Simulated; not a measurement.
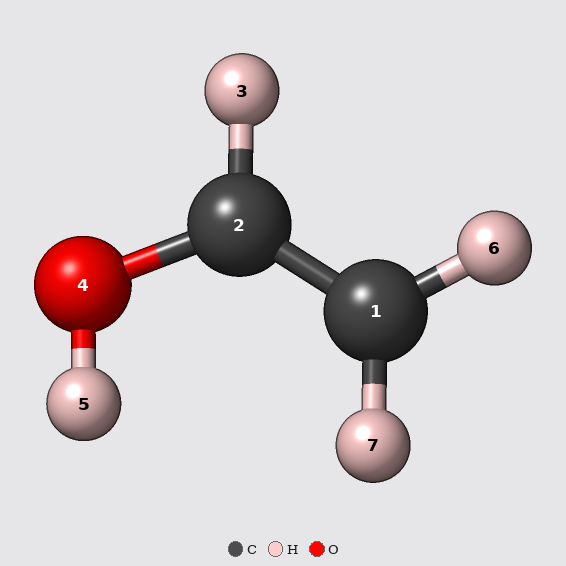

The atoms are numbered. The computed structure is the end point of a PBE0-D4/def2-TZVP optimisation.

List the bonds and their lengths.

```
 bond  length (Å)
C1–C2       1.327
C1–H6       1.081
C1–H7       1.085
C2–H3       1.085
C2–O4       1.350
O4–H5       0.963
```

The PBE0-D4/def2-TZVP relaxation behind this (7 atoms in its input) took 4 s (wall time) on 4 threads (processor not recorded). The program was a development build.
